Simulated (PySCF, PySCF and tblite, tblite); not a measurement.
# C4H9NOSi: a path driven as rotation about a bond, and NMR exchange

How fast is rotation about a bond in C4H9NOSi (`C=CC(=O)N(C)[SiH3]`), and when do the exchanging lines merge?

Programs: PySCF 2.14.0 with density-fitted response routines of our own, and tblite 0.8.0. All values are computed, except where a source is named. Atoms count from 0 throughout.

## (1) The molecule as given

16 atoms, charge 0, multiplicity 1; geometry from: force field or distance geometry start.

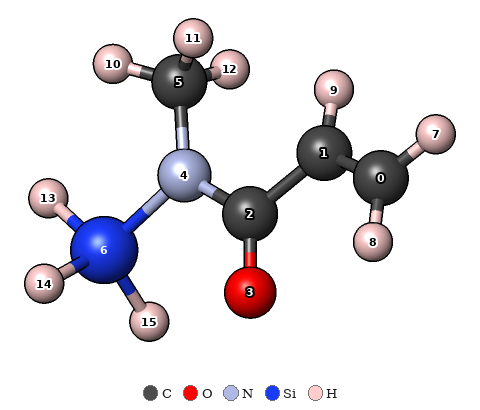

The starting geometry (carbon dark grey, oxygen red, nitrogen light blue, silicon blue, hydrogen pink), atoms numbered.

## (2) GFN2-xTB relaxation, start minimum

Job settings and geometry (Å):

```
{"job": {"xc": "GFN2-xTB", "basis": "xTB", "kind": "relax"}, "charge": 0, "multiplicity": 1}
C      2.847000     0.245800     0.663300
C      1.594900     0.567700     0.251700
C      0.650400    -0.509800    -0.149300
O      1.063100    -1.635000    -0.367100
N     -0.681400    -0.123500    -0.269900
C     -1.238800     1.190500     0.007100
Si    -1.785200    -1.321100    -0.972300
H      3.551400     1.024900     0.953000
H      3.179300    -0.787100     0.715800
H      1.296700     1.598400     0.208300
H     -2.326400     1.171700     0.113300
H     -0.823100     1.564600     0.952100
H     -0.961000     1.877700    -0.788000
H     -3.096100    -0.665100    -1.176000
H     -1.980900    -2.431000    -0.009300
H     -1.297500    -1.759800    -2.284900
```

Run with:

```
$ OMP_NUM_THREADS=1 python ens_run.py task.json out
```

One launch serves the whole session.

The program printed:

```text
step      E/eV     max force
  0    -595.08924    1.875
  1    -595.16639    1.299
  2    -595.21640    0.665
  3    -595.25068    0.402
  4    -595.26947    0.350
  5    -595.29011    0.386
  6    -595.30247    0.372
  7    -595.31302    0.348
  8    -595.32140    0.282
  9    -595.33030    0.275
 10    -595.33968    0.323
 11    -595.34993    0.333
 12    -595.36058    0.253
 13    -595.36815    0.199
 14    -595.37273    0.212
 15    -595.37673    0.192
 16    -595.38136    0.165
 17    -595.38569    0.150
 18    -595.38942    0.148
 19    -595.39313    0.175
 20    -595.39736    0.182
 21    -595.40161    0.179
 22    -595.40447    0.144
 23    -595.40606    0.090
 24    -595.40760    0.114
 25    -595.40984    0.137
 26    -595.41263    0.163
 27    -595.41532    0.147
 28    -595.41734    0.106
 29    -595.41859    0.087
 30    -595.41942    0.069
 31    -595.42012    0.076
 32    -595.42078    0.065
 33    -595.42156    0.072
 34    -595.42249    0.081
 35    -595.42344    0.074
 36    -595.42424    0.081
 37    -595.42485    0.067
 38    -595.42533    0.054
 39    -595.42572    0.050
 40    -595.42606    0.047
 41    -595.42637    0.048
 42    -595.42669    0.046
 43    -595.42696    0.045
 44    -595.42719    0.038
 45    -595.42739    0.035
 46    -595.42762    0.037
 47    -595.42789    0.052
 48    -595.42822    0.053
 49    -595.42859    0.061
 50    -595.42898    0.074
 51    -595.42934    0.057
 52    -595.42961    0.035
 53    -595.42986    0.038
 54    -595.43017    0.059
 55    -595.43055    0.070
 56    -595.43093    0.050
 57    -595.43122    0.038
 58    -595.43147    0.038
 59    -595.43175    0.056
 60    -595.43205    0.059
 61    -595.43228    0.036
 62    -595.43241    0.027
 63    -595.43250    0.021
 64    -595.43261    0.028
 65    -595.43273    0.024
 66    -595.43281    0.025
 67    -595.43287    0.022
 68    -595.43291    0.018
 69    -595.43297    0.018
 70    -595.43302    0.019
 71    -595.43306    0.020
 72    -595.43310    0.018
 73    -595.43314    0.022
 74    -595.43320    0.023
 75    -595.43326    0.026
 76    -595.43332    0.020
 77    -595.43337    0.019
 78    -595.43343    0.023
 79    -595.43352    0.027
 80    -595.43362    0.038
 81    -595.43371    0.035
 82    -595.43380    0.022
 83    -595.43389    0.023
 84    -595.43402    0.038
 85    -595.43420    0.061
 86    -595.43445    0.075
 87    -595.43470    0.066
 88    -595.43489    0.030
 89    -595.43500    0.028
 90    -595.43510    0.025
 91    -595.43525    0.041
 92    -595.43551    0.049
 93    -595.43578    0.034
 94    -595.43595    0.024
 95    -595.43603    0.021
 96    -595.43608    0.019
 97    -595.43612    0.020
 98    -595.43616    0.012
 99    -595.43617    0.009
100    -595.43618    0.009
101    -595.43620    0.008
102    -595.43621    0.009
103    -595.43622    0.009
104    -595.43623    0.007
105    -595.43624    0.009
106    -595.43625    0.010
107    -595.43626    0.012
108    -595.43628    0.010
109    -595.43631    0.012
110    -595.43633    0.014
111    -595.43636    0.014
112    -595.43639    0.014
113    -595.43642    0.015
114    -595.43645    0.016
115    -595.43648    0.011
116    -595.43650    0.009
117    -595.43651    0.008
118    -595.43652    0.010
119    -595.43654    0.012
120    -595.43656    0.010
121    -595.43657    0.008
122    -595.43658    0.008
123    -595.43658    0.006
124    -595.43659    0.005
125    -595.43659    0.005
126    -595.43660    0.005
127    -595.43660    0.004
128    -595.43660    0.003
```

Hardware: 1 thread of Arm Neoverse N1, shared host.

Relaxing gained 0.347 eV and moved the atoms by 0.29 Å on average (rms).

## (3) Relaxed scan, rotation

Job settings and geometry (Å):

```
{"job": {"xc": "GFN2-xTB", "basis": "xTB", "coordinate": [["t", [1, 2, 4, 5], 0.25], ["t", [1, 2, 4, 6], 0.25], ["t", [3, 2, 4, 5], 0.25], ["t", [3, 2, 4, 6], 0.25]], "kind": "drive"}, "charge": 0, "multiplicity": 1}
C      2.801532     0.140035     0.529619
C      1.551840     0.549792     0.361736
C      0.515088    -0.373369    -0.124518
O      0.740350    -1.557544    -0.400240
N     -0.750621     0.013158    -0.300584
C     -1.268388     1.329306    -0.051346
Si    -1.590134    -1.439784    -0.885665
H      3.581216     0.792568     0.884127
H      3.067382    -0.880885     0.308887
H      1.252799     1.565359     0.573976
H     -2.329201     1.325872    -0.289569
H     -1.149062     1.610964     0.998362
H     -0.774065     2.076477    -0.678068
H     -2.946889    -0.881978    -1.037502
H     -1.617396    -2.450571     0.157944
H     -1.092049    -1.810454    -2.199393
```

The program printed:

```text
point  coordinate     E/eV
  0     14.000     -595.38227
  1     28.400     -595.23331
  2     43.400     -595.04203
  3     58.600     -594.88633
  4     74.200     -594.74598
  5     90.400     -594.71855
  6    106.100     -594.81524
  7    121.200     -594.95366
  8    136.000     -595.08271
  9    150.600     -595.16989
 10    165.100     -595.20693
 11    179.700     -595.19592
```

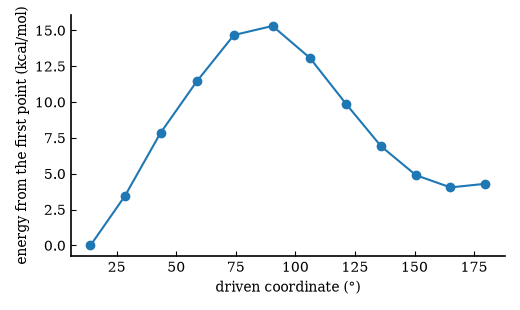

Energy along the scan.

## (4) Nudged elastic band, leg 1

Changed since step 3:

```diff
@@ -1,2 +1,2 @@
-{"job": {"xc": "GFN2-xTB", "basis": "xTB", "coordinate": [["t", [1, 2, 4, 5], 0.25], ["t", [1, 2, 4, 6], 0.25], ["t", [3, 2, 4, 5], 0.25], ["t", [3, 2, 4, 6], 0.25]], "kind": "drive"}, "charge": 0, "multiplicity": 1}
+{"job": {"xc": "GFN2-xTB", "basis": "xTB", "kind": "neb"}, "charge": 0, "multiplicity": 1}
 C      2.801532     0.140035     0.529619
```

The program printed:

```text
image   E - E0 / eV
  0       0.0000
  1       0.1825
  2       0.5038
  3       0.7121
  4       0.3395
  5       0.2055
  6       0.1810
```

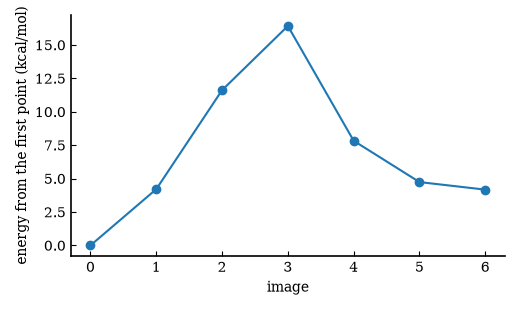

Energy along the band.

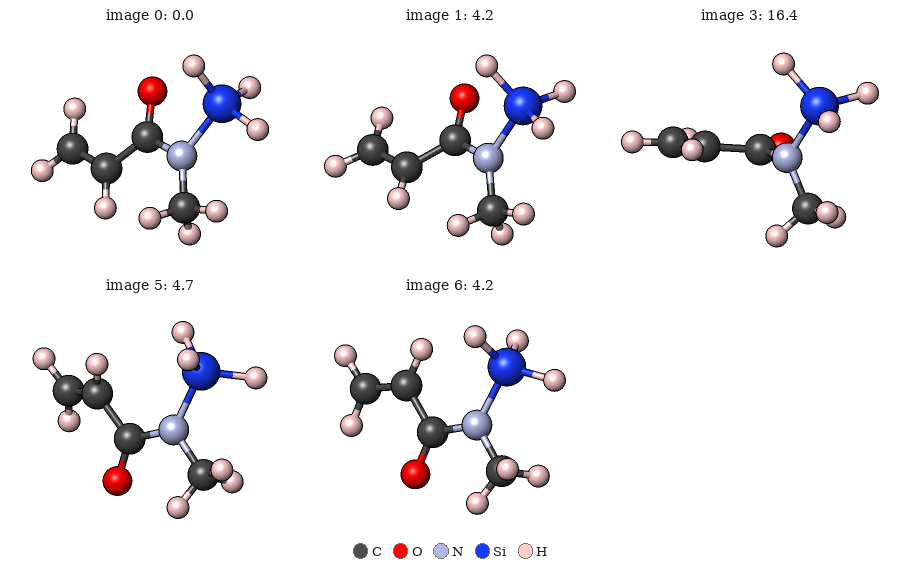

Images along the band, with energies in kcal/mol.

## (5) Saddle search, leg 1

Job settings and geometry (Å):

```
{"job": {"xc": "GFN2-xTB", "basis": "xTB", "kind": "saddle"}, "charge": 0, "multiplicity": 1}
C      2.749985    -0.022502     0.979788
C      1.423389    -0.001653     0.951419
C      0.675134    -0.037577    -0.321015
O      1.185638    -0.123213    -1.409370
N     -0.724745     0.091994    -0.130634
C     -1.224571     1.378363    -0.573571
Si    -1.675296    -1.342419    -0.313550
H      3.309359     0.055415     1.896374
H      3.309049    -0.121827     0.063409
H      0.821862     0.097288     1.842565
H     -2.293363     1.425804    -0.378879
H     -0.728204     2.167304    -0.001601
H     -1.045490     1.553958    -1.638613
H     -2.943820    -0.981276     0.317221
H     -0.923656    -2.363861     0.411076
H     -1.915270    -1.775798    -1.694619
```

The program printed:

```text
step      E/eV     max force
  0    -594.72446   0.0597
  1    -594.71404   0.1624
  2    -594.72112   0.0563
  3    -594.71552   0.0754
  4    -594.71242   0.1241
  5    -594.71195   0.0646
  6    -594.71216   0.0046
  7    -594.71217   0.0010
lowest wavenumbers (cm-1): -132.1 57.0 113.7 138.6 170.5 186.8
```

Hardware: 1 thread of Arm Neoverse N1, shared host.

Point group C1; 1 imaginary mode, 132i cm⁻¹, carried by O3, C1, C5. Steps downhill from it reached both ends.

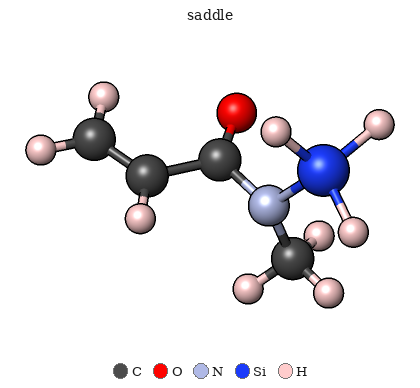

The saddle point.

## (6) Saddle search, other pyramid

Job settings and geometry (Å):

```
{"job": {"xc": "GFN2-xTB", "basis": "xTB", "kind": "saddle"}, "charge": 0, "multiplicity": 1}
C      2.754353     0.004957     0.962248
C      1.429513     0.074347     0.945011
C      0.666264    -0.065335    -0.311683
O      1.165818    -0.273240    -1.388172
N     -0.734754     0.065785    -0.127046
C     -1.326509    -1.144383     0.404736
Si    -1.321457     1.633196     0.311191
H      3.329197     0.102654     1.867722
H      3.298278    -0.154880     0.044840
H      0.840383     0.231802     1.836220
H     -2.400425    -1.000751     0.495413
H     -1.134830    -1.975678    -0.279267
H     -0.918952    -1.402725     1.387651
H     -2.762108     1.510554     0.089439
H     -0.661174     2.524079    -0.641277
H     -1.057736     2.071356     1.685910
```

The program printed:

```text
step      E/eV     max force
  0    -594.60882   0.5011
  1    -594.63048   0.2297
  2    -594.64236   0.1154
  3    -594.64508   0.0557
  4    -594.64515   0.1416
  5    -594.64591   0.0337
  6    -594.64603   0.0022
lowest wavenumbers (cm-1): -137.7 54.1 81.8 91.4 160.1 172.3
```

Hardware: 1 thread of Arm Neoverse N1, shared host.

Point group C1; 1 imaginary mode, 138i cm⁻¹, carried by O3, C5, C1. Steps downhill from it reached both ends.

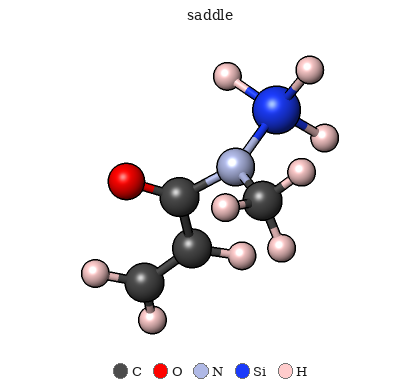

The saddle point.

## (7) Shieldings, start: PBE0/pcSseg-1

Job settings and geometry (Å):

```
{"job": {"kind": "nmr", "xc": "PBE0", "basis": "pcSseg-1", "pop": false}, "charge": 0, "multiplicity": 1}
C      2.801532     0.140035     0.529619
C      1.551840     0.549792     0.361736
C      0.515088    -0.373369    -0.124518
O      0.740350    -1.557544    -0.400240
N     -0.750621     0.013158    -0.300584
C     -1.268388     1.329306    -0.051346
Si    -1.590134    -1.439784    -0.885665
H      3.581216     0.792568     0.884127
H      3.067382    -0.880885     0.308887
H      1.252799     1.565359     0.573976
H     -2.329201     1.325872    -0.289569
H     -1.149062     1.610964     0.998362
H     -0.774065     2.076477    -0.678068
H     -2.946889    -0.881978    -1.037502
H     -1.617396    -2.450571     0.157944
H     -1.092049    -1.810454    -2.199393
```

The program printed:

```text
coarse grid: 13696 points
cycle   1  E = -576.6309235228  dE =  9.965e-01  |g| = 7.986e-01  |ddm| = 3.584e+00
cycle   2  E = -576.1550457537  dE =  4.759e-01  |g| = 1.722e+00  |ddm| = 2.420e+00
cycle   3  E = -576.7462656199  dE = -5.912e-01  |g| = 2.231e-01  |ddm| = 1.917e+00
cycle   4  E = -576.7558318845  dE = -9.566e-03  |g| = 9.120e-02  |ddm| = 2.255e-01
cycle   5  E = -576.7573759765  dE = -1.544e-03  |g| = 2.684e-02  |ddm| = 6.982e-02
cycle   6  E = -576.7575375736  dE = -1.616e-04  |g| = 4.900e-03  |ddm| = 2.346e-02
cycle   7  E = -576.7575427508  dE = -5.177e-06  |g| = 1.008e-03  |ddm| = 4.254e-03
final grid: 127312 points
cycle   8  E = -576.8072984467  dE = -2.497e-05  |g| = 1.247e-02  |ddm| = 3.662e-02
cycle   9  E = -576.8072094800  dE =  8.897e-05  |g| = 2.479e-02  |ddm| = 2.857e-02
cycle  10  E = -576.8073289257  dE = -1.194e-04  |g| = 2.579e-03  |ddm| = 2.074e-02
cycle  11  E = -576.8073303614  dE = -1.436e-06  |g| = 3.023e-04  |ddm| = 1.929e-03
cycle  12  E = -576.8073303756  dE = -1.415e-08  |g| = 1.882e-04  |ddm| = 4.427e-04
cycle  13  E = -576.8073303844  dE = -8.774e-09  |g| = 4.336e-05  |ddm| = 1.914e-04
cycle  14  E = -576.8073303848  dE = -4.367e-10  |g| = 1.245e-05  |ddm| = 4.832e-05
converged SCF energy = -576.8073303848

GIAO shielding tensors (ppm)
atom      isotropic    diamagn.    paramagn.     s11        s22        s33       span
  0 C       44.821     252.205    -207.383    -78.103     36.808    175.758    253.861
  1 C       58.329     257.568    -199.239    -60.996     73.065    162.919    223.915
  2 C       10.825     250.155    -239.330    -55.000    -12.400     99.875    154.875
  3 O      -64.991     404.067    -469.059   -298.527   -162.552    266.105    564.632
  4 N      144.260     334.495    -190.235     42.054    163.987    226.739    184.685
  5 C      156.056     245.259     -89.202    139.098    144.430    184.641     45.544
  6 Si     415.391     880.449    -465.059    372.772    387.816    485.585    112.813
  7 H       25.353      28.064      -2.711     22.570     25.089     28.399      5.829
  8 H       24.525      30.744      -6.219     21.297     23.338     28.939      7.642
  9 H       25.086      32.912      -7.826     22.228     22.614     30.415      8.188
 10 H       28.553      29.718      -1.165     23.336     28.478     33.845     10.510
 11 H       28.611      30.272      -1.661     24.670     26.361     34.801     10.132
 12 H       28.608      29.955      -1.347     24.666     26.363     34.796     10.130
 13 H       27.584      30.486      -2.903     24.204     26.904     31.644      7.439
 14 H       26.870      29.988      -3.118     23.417     25.099     32.093      8.676
 15 H       26.864      29.840      -2.977     23.399     25.108     32.083      8.684
```

Run time: 31 s. Hardware: 1 thread of Arm Neoverse N1, shared host; peak memory 0.77 GiB.

In short: HOMO -7.48 eV, LUMO -1.47 eV; dipole 3.40 D.

## (8) Shieldings, saddle of leg 1: PBE0/pcSseg-1

Job settings and geometry (Å):

```
{"job": {"kind": "nmr", "xc": "PBE0", "basis": "pcSseg-1", "pop": false}, "charge": 0, "multiplicity": 1}
C      2.754353     0.004957     0.962248
C      1.429513     0.074347     0.945011
C      0.666264    -0.065335    -0.311683
O      1.165818    -0.273240    -1.388172
N     -0.734754     0.065785    -0.127046
C     -1.212221     1.376021    -0.517917
Si    -1.690063    -1.357310    -0.362064
H      3.329197     0.102654     1.867722
H      3.298278    -0.154880     0.044840
H      0.840383     0.231802     1.836220
H     -2.280941     1.432917    -0.326221
H     -0.702968     2.141716     0.073712
H     -1.030769     1.579238    -1.578456
H     -2.978019    -0.979299     0.219285
H     -0.981257    -2.376325     0.409974
H     -1.872814    -1.803048    -1.747454
```

The program printed:

```text
coarse grid: 13696 points
cycle   1  E = -576.6005286310  dE =  9.061e-01  |g| = 8.053e-01  |ddm| = 3.579e+00
cycle   2  E = -576.2327048760  dE =  3.678e-01  |g| = 1.598e+00  |ddm| = 2.137e+00
cycle   3  E = -576.7217701690  dE = -4.891e-01  |g| = 1.958e-01  |ddm| = 1.645e+00
cycle   4  E = -576.7294172623  dE = -7.647e-03  |g| = 7.575e-02  |ddm| = 2.321e-01
cycle   5  E = -576.7305012761  dE = -1.084e-03  |g| = 2.194e-02  |ddm| = 7.212e-02
cycle   6  E = -576.7306048197  dE = -1.035e-04  |g| = 5.392e-03  |ddm| = 2.155e-02
cycle   7  E = -576.7306106020  dE = -5.782e-06  |g| = 2.200e-03  |ddm| = 5.739e-03
final grid: 127312 points
cycle   8  E = -576.7803779896  dE = -7.414e-06  |g| = 1.378e-02  |ddm| = 3.146e-02
cycle   9  E = -576.7802754424  dE =  1.025e-04  |g| = 2.680e-02  |ddm| = 3.123e-02
cycle  10  E = -576.7804158265  dE = -1.404e-04  |g| = 2.402e-03  |ddm| = 2.163e-02
cycle  11  E = -576.7804170124  dE = -1.186e-06  |g| = 4.128e-04  |ddm| = 1.803e-03
cycle  12  E = -576.7804170506  dE = -3.819e-08  |g| = 1.662e-04  |ddm| = 4.596e-04
cycle  13  E = -576.7804170574  dE = -6.828e-09  |g| = 3.406e-05  |ddm| = 1.683e-04
cycle  14  E = -576.7804170577  dE = -2.512e-10  |g| = 1.031e-05  |ddm| = 4.086e-05
converged SCF energy = -576.7804170577

GIAO shielding tensors (ppm)
atom      isotropic    diamagn.    paramagn.     s11        s22        s33       span
  0 C       41.112     252.959    -211.847    -87.264     35.755    174.845    262.109
  1 C       44.534     256.531    -211.997    -66.566     66.856    133.314    199.880
  2 C       -3.651     248.143    -251.794   -101.718      8.544     82.222    183.939
  3 O     -246.367     402.630    -648.997   -666.866   -422.706    350.470   1017.336
  4 N      194.217     332.473    -138.255    151.639    163.812    267.202    115.564
  5 C      148.790     244.074     -95.284    121.339    140.355    184.674     63.335
  6 Si     403.123     881.688    -478.566    356.161    384.937    468.269    112.108
  7 H       25.288      28.145      -2.857     22.151     25.376     28.336      6.184
  8 H       24.502      30.587      -6.085     20.789     24.179     28.536      7.747
  9 H       25.039      32.802      -7.762     21.508     23.734     29.875      8.368
 10 H       28.973      29.845      -0.872     25.262     27.196     34.462      9.200
 11 H       28.814      29.840      -1.026     24.129     27.366     34.947     10.817
 12 H       28.827      29.403      -0.576     24.122     27.106     35.254     11.131
 13 H       27.378      30.511      -3.133     24.108     25.856     32.170      8.062
 14 H       27.269      30.505      -3.235     23.570     26.341     31.898      8.327
 15 H       27.010      29.809      -2.799     23.315     25.135     32.579      9.264
```

Run time: 31 s. Hardware: 1 thread of Arm Neoverse N1, shared host; peak memory 0.78 GiB.

In short: HOMO -6.91 eV, LUMO -1.86 eV; dipole 2.21 D.

(Continued in part 2 of 3.)
